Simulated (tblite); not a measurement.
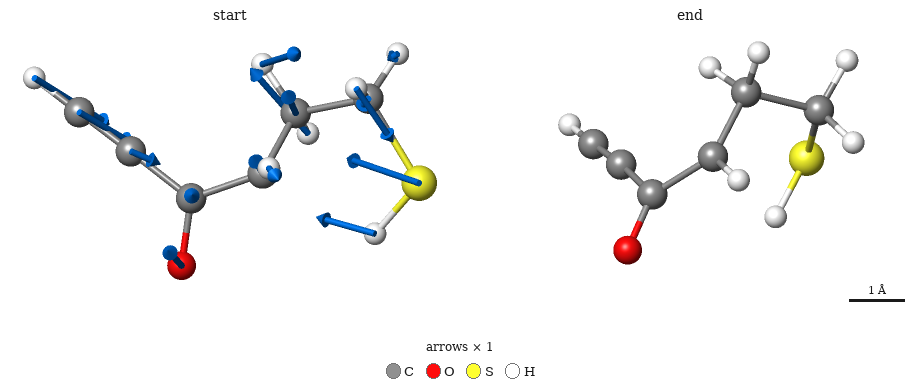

The structure of C₆H₇OS (multiplicity 2) before (left) and after (right) a relaxation, at one scale. The blue arrows give the displacements, at their true length.

Style: ball-and-stick. Shown face on.

The calculation used tblite 0.8.0, GFN2-xTB geometry optimisation, gas phase. 

**Describe what moved and what it gained.**

Over 180 geometry steps the energy falls by 1.265 eV. An H atom moves most after the best rigid fit: 2.44 Å. Largest moves by element: H 2.44 Å, S 2.35 Å, C 1.59 Å, O 1.39 Å. Some distances before and after: H–S 1.385 → 1.333 Å, C–C 1.469 → 1.423 Å, C–H 1.122 → 1.089 Å, C–O 1.266 → 1.234 Å. Bond angles that change, for instance: C–S–H 107.8° → 96.5°, C–C–C 116.5° → 124.9°, C–C–C 124.2° → 115.9°. Among other motions, groups turn about C–S by about 60°.

The GFN2-xTB geometry optimisation behind this (15 atoms in its input) took 1.2 s on one thread of Arm Neoverse V1, with a peak memory of 0.18 GiB. The host was shared with other jobs, which can slow a run.
